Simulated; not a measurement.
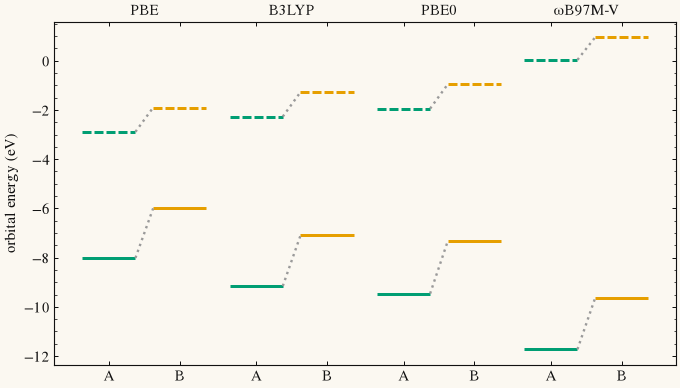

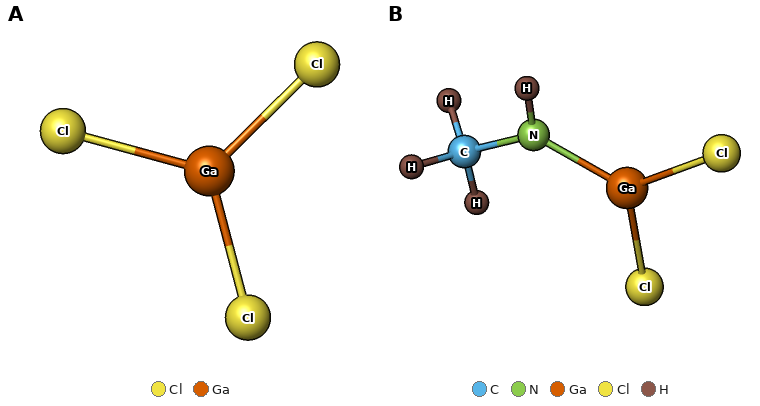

One change: A, GaCl₃ (SMILES [Cl][Ga]([Cl])[Cl]), becomes B, CH₄Cl₂GaN (SMILES C[NH][Ga]([Cl])[Cl]). Cl on Ga is replaced by CH₄N (bound through N). HOMO (solid) and LUMO (dashed) computed in def2-TZVPP at PBE0-D4/def2-TZVP geometries, both minima by their frequencies, gas phase. Empty levels above zero depend strongly on the basis.

### What does the change do to HOMO and LUMO?

PBE: the HOMO rises by 2.01 eV, the LUMO rises by 0.98 eV, and the separation goes from 5.13 to 4.09 eV. B3LYP: the HOMO rises by 2.05 eV, the LUMO rises by 0.99 eV, and the separation goes from 6.89 to 5.83 eV. PBE0: the HOMO rises by 2.14 eV, the LUMO rises by 0.99 eV, and the separation goes from 7.52 to 6.37 eV. ωB97M-V: the HOMO rises by 2.09 eV, the LUMO rises by 0.92 eV, and the separation goes from 11.76 to 10.59 eV.

### Do the functionals agree on the effect?

They agree on the direction for both levels; the HOMO shift lies between 2.01 and 2.14 eV and the LUMO shift between 0.92 and 0.99 eV, while the separations themselves differ by up to 6.6 eV between functionals.

Caveats: one conformer of each flexible molecule.
